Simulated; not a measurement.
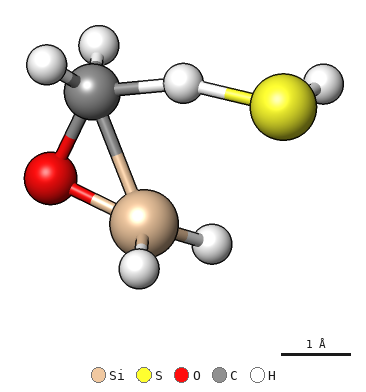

This is the input geometry for a constrained relaxation of CH₆OSSi. Style: ball-and-stick. Shown at a tilt.

The reaction that was planned forms S2–H5, Si1–C4 and breaks Si1–S2, C4–H5 (atoms numbered from 1 in input order).

These are results of an electronic-structure code, RKS PBE0-D4/def2-SVP, not measurements.

Input
```yaml
crystal:
  periodic: [false, false, false]
  atoms:
    - {symbol: Si, position_ang: [-0.486900, 1.158600, -0.017500]}
    - {symbol: S, position_ang: [2.168800, -0.026100, 0.123200]}
    - {symbol: O, position_ang: [-1.754200, 0.211400, -0.292600]}
    - {symbol: C, position_ang: [-0.728700, -0.864000, -0.350600]}
    - {symbol: H, position_ang: [0.730500, -0.684500, -0.167800]}
    - {symbol: H, position_ang: [-0.287800, 1.539600, 1.361000]}
    - {symbol: H, position_ang: [0.015800, 1.897300, -1.149000]}
    - {symbol: H, position_ang: [2.093300, -0.345700, 1.406800]}
    - {symbol: H, position_ang: [-0.971200, -1.581100, 0.426400]}
    - {symbol: H, position_ang: [-0.779500, -1.305300, -1.339900]}
basis:
  gaussian: {orbitals: def2-SVP}
hamiltonian: {xc: pbe0, dispersion: d4}
relax: {f_tol: 0.04, max_steps: 150, escape_saddle: false, constraints: [{distance: [1, 4]}, {distance: [0, 3]}, {distance: [0, 1]}, {distance: [3, 4]}]}
```

Command:
```bash
dft run in.yaml --threads 4 --pin off --events-out ev --progress --plain --max-ram 9574MiB
```

> Predict the outcome.

The largest move after the best rigid fit is that of H5, 0.15 Å. Largest moves by element: H 0.15 Å, S 0.12 Å, Si 0.07 Å, C 0.04 Å, O 0.04 Å. Among the contacts that change: Si1–O3 1.606 → 1.668 Å, Si1–H6 1.444 → 1.478 Å, S2–H8 1.325 → 1.350 Å, C4–H10 1.084 → 1.100 Å. Bond angles that change, for instance: H6–Si1–H7 124.5° → 119.1°, C4–Si1–H6 115.4° → 120.4°, C4–Si1–H7 114.6° → 119.0°. The energy falls by 6.07 kcal/mol in 5 geometry steps. Largest force component left free by the constraints: 1.7 eV/Å at the start, 0.028 eV/Å at the end.

The structure at the end:

```xyz
10

Si   -0.4255    1.1183   -0.0145
S     2.1990   -0.1375    0.0908
O    -1.7822    0.1882   -0.2891
C    -0.7642   -0.8890   -0.3557
H     0.6644   -0.5507   -0.1564
H    -0.2954    1.6299    1.3657
H    -0.0049    1.9757   -1.1411
H     2.0525   -0.3635    1.4140
H    -0.9155   -1.6291    0.4438
H    -0.7280   -1.3421   -1.3575
```

The end point in the same view:

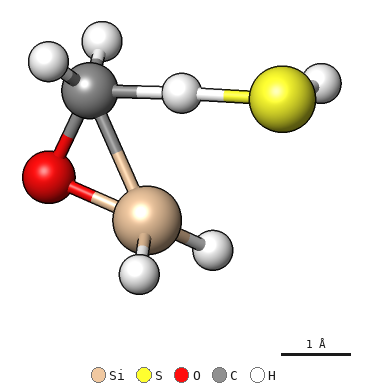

Time and hardware: the PBE0-D4/def2-SVP run behind this (10 atoms in its input) took 8.5 s on 4 threads of Arm Neoverse V2. The host was shared, so the time is rough. The program was a development build.
